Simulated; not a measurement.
# Where in k electrons pass: Pt(111) / one layer of Ti(0001) / Pt(111)

Electrons pass Pt(111) / one layer of Ti(0001) / Pt(111) along the stacking direction (PBE). Each point is one wave vector in the plane, which is kept on the way through; one spin is counted, at 0.01 eV from the Fermi level. The mesh has 30 × 30 points. All parts share one lattice in the plane, so those that would have another are stretched or squeezed there. The atoms stand where they were built, without relaxation. Spin–orbit coupling is left out.

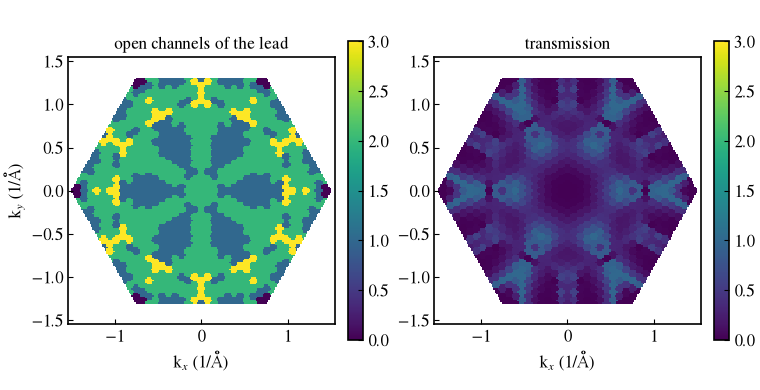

Averaged over the zone the lead offers 1.73 channels a cell and 0.37 passes, 21 %.

Unless a measurement is named, the values are calculated.

Run time: 2.2 min on 4 threads of Arm Neoverse V2, shared host (SCF and transmission, PBE, TiPt8, 9 atoms, k-mesh 15×15×2, cutoff 420 eV).
